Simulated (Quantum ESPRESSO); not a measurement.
# Band extrema and thermoelectric coefficients of Ba2SeS (invented, started as alpha-NaFeO2)

How do electrons and holes move in Ba2SeS (invented, started as alpha-NaFeO2)? Find the band edges, their curvature and the transport coefficients against doping.

Main program and level: Quantum ESPRESSO 7.5; DFT PBE, scalar-relativistic, plane waves, SG15 norm-conserving pseudopotentials.

## Step 1: Starting point

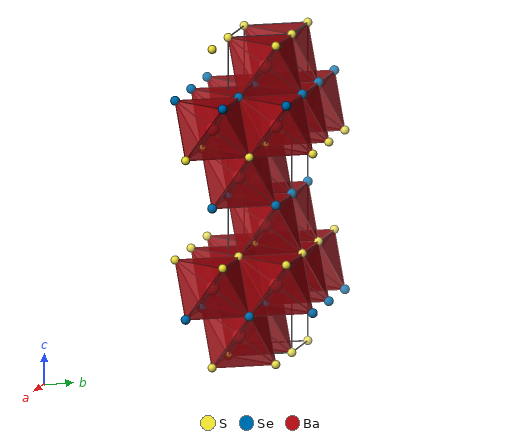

Start, viewed slightly off an axis; sulfur yellow, selenium blue, barium red. 2×1×1 cells are drawn. This picture shows the conventional cell, with its axes. Bonds to atoms that aren't drawn are left out. Some periodic images of atoms are drawn too.

As a file:

```cif
data_structure
_symmetry_space_group_name_H-M 'P 1'
_symmetry_Int_Tables_number 1
_cell_length_a 7.9853
_cell_length_b 7.9853
_cell_length_c 7.9853
_cell_angle_alpha 33.557
_cell_angle_beta 33.557
_cell_angle_gamma 33.557
_cell_volume 138.58
loop_
_atom_site_label
_atom_site_type_symbol
_atom_site_fract_x
_atom_site_fract_y
_atom_site_fract_z
_atom_site_occupancy
S1 S 0.00000 0.00000 0.00000 1
Se2 Se 0.50000 0.50000 0.50000 1
Ba3 Ba 0.25000 0.25000 0.25000 1
Ba4 Ba 0.75000 0.75000 0.75000 1
```

## Step 2: A first look on a coarse mesh

A cheap first run: it tells metal from semiconductor and sets the mesh and the occupations of what follows.

probe.in

```
&control
   calculation = 'scf'
   prefix = 'x'
   outdir = './tmp'
   pseudo_dir = './pseudo'
   tprnfor = .true.
   tstress = .true.
   verbosity = 'high'
/
&system
   ibrav = 0
   nat = 4
   ntyp = 3
   ecutwfc = 60.0
   occupations = 'smearing'
   smearing = 'gaussian'
   degauss = 0.01
/
&electrons
   conv_thr = 1.0d-07
   mixing_beta = 0.7
   electron_maxstep = 100
/
ATOMIC_SPECIES
 S      32.0600  S.upf
 Se     78.9710  Se.upf
 Ba    137.3270  Ba.upf
CELL_PARAMETERS angstrom
     2.305167979    1.330889353    7.528648000
    -2.305167979    1.330889353    7.528648000
     0.000000000   -2.661778707    7.528648000
ATOMIC_POSITIONS crystal
 S      0.000000000   0.000000000   0.000000000
 Se     0.500000000   0.500000000   0.500000000
 Ba     0.250000000   0.250000000   0.250000000
 Ba     0.750000000   0.750000000   0.750000000
K_POINTS automatic
 6 6 6 0 0 0
```

Started as:

```sh
> OMP_NUM_THREADS=1 mpirun -n 4 pw.x -nk 4 -in probe.in > probe.out
```

The program printed:

```text
Program PWSCF v.7.5

     This program is part of the open-source Quantum ESPRESSO suite
     for quantum simulation of materials; please cite
         "P. Giannozzi et al., J. Phys.:Condens. Matter 21 395502 (2009);
         "P. Giannozzi et al., J. Phys.:Condens. Matter 29 465901 (2017);
         "P. Giannozzi et al., J. Chem. Phys. 152 154105 (2020);
     in publications or presentations arising from this work. More details at

     Message from routine setup:
     using ibrav=0 with symmetry is DISCOURAGED, use correct ibrav instead

     G-vector sticks info
     --------------------
     sticks:   dense  smooth     PW     G-vecs:    dense   smooth      PW
     Sum        2407    2407    721                58715    58715    9459

     Using Slab Decomposition

     bravais-lattice index     =            0
     lattice parameter (alat)  =      15.0901  a.u.
     unit-cell volume          =     935.2105 (a.u.)^3
     number of atoms/cell      =            4
     number of atomic types    =            3
     number of electrons       =        32.00
     number of Kohn-Sham states=           20
     kinetic-energy cutoff     =      60.0000  Ry
     charge density cutoff     =     240.0000  Ry
     scf convergence threshold =      1.0E-07
     mixing beta               =       0.7000
     number of iterations used =            8  plain     mixing
     Exchange-correlation= PBE
                           (   1   4   3   4   0   0   0)

     celldm(1)=  15.090100  celldm(2)=   0.000000  celldm(3)=   0.000000
     celldm(4)=   0.000000  celldm(5)=   0.000000  celldm(6)=   0.000000

     crystal axes: (cart. coord. in units of alat)
               a(1) = (   0.288675   0.166667   0.942809 )
               a(2) = (  -0.288675   0.166667   0.942809 )
               a(3) = (   0.000000  -0.333333   0.942809 )

     reciprocal axes: (cart. coord. in units 2 pi/alat)
               b(1) = (  1.732051  1.000000  0.353553 )
               b(2) = ( -1.732051  1.000000  0.353553 )
               b(3) = (  0.000000 -2.000000  0.353553 )

     PseudoPot. # 1 for S  read from file:
     ./pseudo/S.upf
     Pseudo is Norm-conserving, Zval =  6.0
     Using radial grid of  602 points,  4 beta functions with:
                l(1) =   0
                l(2) =   0
                l(3) =   1
                l(4) =   1

     PseudoPot. # 2 for Se read from file:
     ./pseudo/Se.upf
     Pseudo is Norm-conserving, Zval =  6.0
     Using radial grid of  602 points,  6 beta functions with:
                l(1) =   0
                l(2) =   0
                l(3) =   1
                l(4) =   1
                l(5) =   2
                l(6) =   2

     PseudoPot. # 3 for Ba read from file:
     ./pseudo/Ba.upf
     Pseudo is Norm-conserving, Zval = 10.0
     Using radial grid of  602 points,  8 beta functions with:
                l(1) =   0
                l(2) =   0
                l(3) =   1
                l(4) =   1
                l(5) =   2
                l(6) =   2
                l(7) =   3
                l(8) =   3

     atomic species   valence    mass     pseudopotential
     S                 6.00    32.06000     S ( 1.00)
     Se                6.00    78.97100     Se( 1.00)
     Ba               10.00   137.32700     Ba( 1.00)

     12 Sym. Ops., with inversion, found

                                    s                        frac. trans.

      isym =  1     identity

 cryst.   s( 1) = (     1          0          0      )
                  (     0          1          0      )
                  (     0          0          1      )

 cart.    s( 1) = (  1.0000000  0.0000000  0.0000000 )
                  ( -0.0000000  1.0000000 -0.0000000 )
                  (  0.0000000  0.0000000  1.0000000 )

      isym =  2     180 deg rotation - cart. axis [1,0,0]

 cryst.   s( 2) = (     0         -1          0      )
                  (    -1          0          0      )
                  (     0          0         -1      )

 cart.    s( 2) = (  1.0000000 -0.0000000 -0.0000000 )
                  ( -0.0000000 -1.0000000  0.0000000 )
                  (  0.0000000 -0.0000000 -1.0000000 )

      isym =  3     120 deg rotation - cryst. axis [0,0,1]

 cryst.   s( 3) = (     0          1          0      )
                  (     0          0          1      )
                  (     1          0          0      )

 cart.    s( 3) = ( -0.5000000 -0.8660254 -0.0000000 )
                  (  0.8660254 -0.5000000 -0.0000000 )
                  (  0.0000000 -0.0000000  1.0000000 )

      isym =  4     120 deg rotation - cryst. axis [0,0,-1]

 cryst.   s( 4) = (     0          0          1      )
                  (     1          0          0      )
                  (     0          1          0      )

 cart.    s( 4) = ( -0.5000000  0.8660254  0.0000000 )
                  ( -0.8660254 -0.5000000 -0.0000000 )
                  ( -0.0000000  0.0000000  1.0000000 )

      isym =  5     180 deg rotation - cryst. axis [0,1,0]

 cryst.   s( 5) = (    -1          0          0      )
[...]
cart.    s( 5) = ( -0.5000000 -0.8660254 -0.0000000 )
[...]
isym =  6     180 deg rotation - cryst. axis [1,1,0]

 cryst.   s( 6) = (     0          0         -1      )
[...]
cart.    s( 6) = ( -0.5000000  0.8660254  0.0000000 )
[...]
isym =  7     inversion

 cryst.   s( 7) = (    -1          0          0      )
[...]
cart.    s( 7) = ( -1.0000000 -0.0000000 -0.0000000 )
[...]
isym =  8     inv. 180 deg rotation - cart. axis [1,0,0]

 cryst.   s( 8) = (     0          1          0      )
[...]
cart.    s( 8) = ( -1.0000000  0.0000000  0.0000000 )
[...]
isym =  9     inv. 120 deg rotation - cryst. axis [0,0,1]

 cryst.   s( 9) = (     0         -1          0      )
[...]
cart.    s( 9) = (  0.5000000  0.8660254  0.0000000 )
[...]
isym = 10     inv. 120 deg rotation - cryst. axis [0,0,-1]

 cryst.   s(10) = (     0          0         -1      )
[...]
cart.    s(10) = (  0.5000000 -0.8660254 -0.0000000 )
[...]
isym = 11     inv. 180 deg rotation - cryst. axis [0,1,0]

 cryst.   s(11) = (     1          0          0      )
                  (     0          0          1      )
                  (     0          1          0      )

 cart.    s(11) = (  0.5000000  0.8660254  0.0000000 )
                  (  0.8660254 -0.5000000 -0.0000000 )
[...]
k =-0.2887-0.1667 0.2946 (  7343 PWs)   bands (ev):

[...]
k =-0.2887 1.5000 0.0000 (  7327 PWs)   bands (ev):

[...]
k =-0.2887 1.1667 0.0589 (  7329 PWs)   bands (ev):

[...]
k =-0.2887 0.8333 0.1179 (  7346 PWs)   bands (ev):

[...]
k = 1.1547 0.6667-0.2946 (  7335 PWs)   bands (ev):

[...]
k = 1.1547 0.3333-0.2357 (  7338 PWs)   bands (ev):

[...]
k = 1.1547-0.0000-0.1768 (  7338 PWs)   bands (ev):

[...]
occupation numbers
[...]
k = 0.8660 0.5000-0.1768 (  7349 PWs)   bands (ev):

[...]
occupation numbers
[...]
k =-0.0000-0.0000 0.3536 (  7349 PWs)   bands (ev):

[...]
occupation numbers
[...]
k =-0.0000 1.6667 0.0589 (  7341 PWs)   bands (ev):

[...]
occupation numbers
[...]
k =-0.0000 1.3333 0.1179 (  7333 PWs)   bands (ev):

[...]
7.9617   9.9874  10.5056  10.8278

     occupation numbers
[...]
0.0000   0.0000   0.0000   0.0000

          k = 1.4434 0.8333-0.2357 (  7329 PWs)   bands (ev):

[...]
8.7751   9.4078   9.9424  10.1666

     occupation numbers
[...]
0.0000   0.0000   0.0000   0.0000

          k = 1.4434 0.5000-0.1768 (  7320 PWs)   bands (ev):

   -20.5819 -20.5806  -6.5177  -6.3043  -5.8330  -5.8252  -5.7754  -5.7712
    -4.4171  -4.0763   4.2029   4.2306   4.8677   4.9419   5.1926   5.1969
     8.7181   8.7542  10.6494  10.7442

     occupation numbers
     1.0000   1.0000   1.0000   1.0000   1.0000   1.0000   1.0000   1.0000
     1.0000   1.0000   1.0000   1.0000   1.0000   1.0000   1.0000   1.0000
     0.0000   0.0000   0.0000   0.0000

          k =-0.0000 0.0000-0.5303 (  7350 PWs)   bands (ev):

   -20.5963 -20.5942  -6.4848  -6.2525  -5.7220  -5.7220  -5.7200  -5.7200
    -4.4163  -4.0841   4.3471   4.4991   4.9602   4.9602   5.0161   5.0161
     9.3964   9.5714  10.0678  10.0685

     occupation numbers
     1.0000   1.0000   1.0000   1.0000   1.0000   1.0000   1.0000   1.0000
     1.0000   1.0000   1.0000   1.0000   1.0000   1.0000   1.0000   1.0000
     0.0000   0.0000   0.0000   0.0000

     the Fermi energy is     6.2800 ev

!    total energy              =    -142.90435528 Ry
     estimated scf accuracy    <          4.1E-09 Ry
     smearing contrib. (-TS)   =      -0.00000000 Ry
     internal energy E=F+TS    =    -142.90435528 Ry

     The total energy is F=E-TS. E is the sum of the following terms:
     one-electron contribution =     -15.93471289 Ry
     hartree contribution      =      19.10711751 Ry
     xc contribution           =     -23.63404870 Ry
     ewald contribution        =    -122.44271120 Ry

     convergence has been achieved in   9 iterations

     Forces acting on atoms (cartesian axes, Ry/au):

     atom    1 type  1   force =     0.00000000   -0.00000000   -0.00000000
     atom    2 type  2   force =    -0.00000000    0.00000000   -0.00000000
     atom    3 type  3   force =     0.00000000    0.00000000    0.01999565
     atom    4 type  3   force =     0.00000000    0.00000000   -0.01999565
     The non-local contrib.  to forces
     atom    1 type  1   force =     0.00000000    0.00000000    0.00000000
     atom    2 type  2   force =    -0.00000000   -0.00000000    0.00000000
     atom    3 type  3   force =    -0.00000000    0.00000000    0.00910121
     atom    4 type  3   force =     0.00000000    0.00000000   -0.00910121
     The ionic contribution  to forces
     atom    1 type  1   force =     0.00000000   -0.00000000   -0.00000000
     atom    2 type  2   force =     0.00000000   -0.00000000   -0.00000000
     atom    3 type  3   force =     0.00000000   -0.00000000   -0.00000000
     atom    4 type  3   force =    -0.00000000    0.00000000   -0.00000000
     The local contribution  to forces
     atom    1 type  1   force =     0.00000000    0.00000000   -0.00000000
     atom    2 type  2   force =    -0.00000000   -0.00000000   -0.00000000
     atom    3 type  3   force =     0.00000000   -0.00000000    0.01084534
     atom    4 type  3   force =    -0.00000000    0.00000000   -0.01084534
     The core correction contribution to forces
[...]
The Hubbard contrib.    to forces
     atom    1 type  1   force =     0.00000000    0.00000000    0.00000000
     atom    2 type  2   force =     0.00000000    0.00000000    0.00000000
     atom    3 type  3   force =     0.00000000    0.00000000    0.00000000
     atom    4 type  3   force =     0.00000000    0.00000000    0.00000000
     The SCF correction term to forces
     atom    1 type  1   force =     0.00000000    0.00000000   -0.00000000
     atom    2 type  2   force =     0.00000000    0.00000000   -0.00000000
     atom    3 type  3   force =     0.00000000    0.00000000    0.00004911
     atom    4 type  3   force =     0.00000000   -0.00000000   -0.00004911

     Total force =     0.028278     Total SCF correction =     0.000069

     Computing stress (Cartesian axis) and pressure

          total   stress  (Ry/bohr**3)                   (kbar)     P=        4.80
   0.00003262   0.00000000  -0.00000000            4.80        0.00       -0.00
   0.00000000   0.00003262   0.00000000            0.00        4.80        0.00
   0.00000000   0.00000000   0.00003275            0.00        0.00        4.82

     kinetic stress (kbar)   4042.90     -0.00     -0.00
                               -0.00   4042.90      0.00
                                0.00      0.00   4042.83

     local   stress (kbar)  -1254.17     -0.00     -0.00
                               -0.00  -1254.17      0.00
                               -0.00      0.00  -1253.89

     nonloc. stress (kbar)   3787.67     -0.00     -0.00
                               -0.00   3787.67      0.00
                               -0.00      0.00   3787.55

     hartree stress (kbar)   1001.84     -0.00     -0.00
                               -0.00   1001.84      0.00
                               -0.00      0.00   1001.79

     exc-cor stress (kbar)  -1153.52      0.00     -0.00
                                0.00  -1153.52     -0.00
                               -0.00     -0.00  -1153.53

     corecor stress (kbar)      0.00      0.00      0.00
                                0.00      0.00      0.00
                                0.00      0.00      0.00

     ewald   stress (kbar)  -6419.93      0.00     -0.00
                                0.00  -6419.93      0.00
                               -0.00      0.00  -6419.93

     hubbard stress (kbar)      0.00      0.00      0.00
                                0.00      0.00      0.00
                                0.00      0.00      0.00

     DFT-D   stress (kbar)      0.00      0.00      0.00
[...]
XDM     stress (kbar)      0.00      0.00      0.00
[...]
dft-nl  stress (kbar)      0.00      0.00      0.00
                                0.00      0.00      0.00
                                0.00      0.00      0.00

     TS-vdW  stress (kbar)      0.00      0.00      0.00
                                0.00      0.00      0.00
                                0.00      0.00      0.00

     MDB     stress (kbar)      0.00      0.00      0.00
                                0.00      0.00      0.00
                                0.00      0.00      0.00

     3D-RISM stress (kbar)      0.00      0.00      0.00
                                0.00      0.00      0.00
                                0.00      0.00      0.00

     Writing all to output data dir ./tmp/x.save/ :
     XML data file, charge density, pseudopotentials, collected wavefunctions

   JOB DONE.
```

The job ended after 40 s (4 MPI ranks of AMD EPYC 9R14 (Zen 4), shared host; peak memory 0.18 GiB).

Numbers from this step:

| Property | Result |
| --- | --- |
| free energy | -1944.3128 eV |
| energy per atom | -486.0782 eV |
| volume per atom | 34.65 Å³ |
| pressure | 0.4807 GPa |
| gap on the ground-state mesh | 2.098 eV |

Force by atom:

| atom | x (eV/Å) | y (eV/Å) | z (eV/Å) | size |
| --- | --- | --- | --- | --- |
| S1 | 0.000 | 0.000 | 0.000 | 0.000 |
| Se2 | 0.000 | 0.000 | 0.000 | 0.000 |
| Ba3 | 0.000 | 0.000 | 0.514 | 0.514 |
| Ba4 | 0.000 | 0.000 | -0.514 | 0.514 |

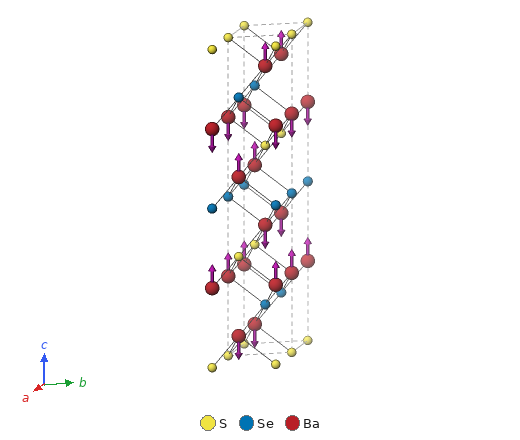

Force as arrows, the longest 0.514 eV/Å. Bonds to atoms that aren't drawn are left out. 2×1×1 conventional cells are drawn. Some periodic images of atoms are drawn too.

The cell starts near rest (0.5 GPa), and the mesh shows a gap of 2.10 eV.

[end of part 1 of 6]

[Launcher and loader lines and one remark on files are left out of these logs.]

[Logs are printed without paths, hosts, clocks, repeated set-up lines and the standing remarks that a program may print on its own settings, such as how far it seeks lower states.]

[Hosts, paths, dates, database ids (printed as entryN), source tags and the programs' standing remarks are cut or masked in the printed files.]
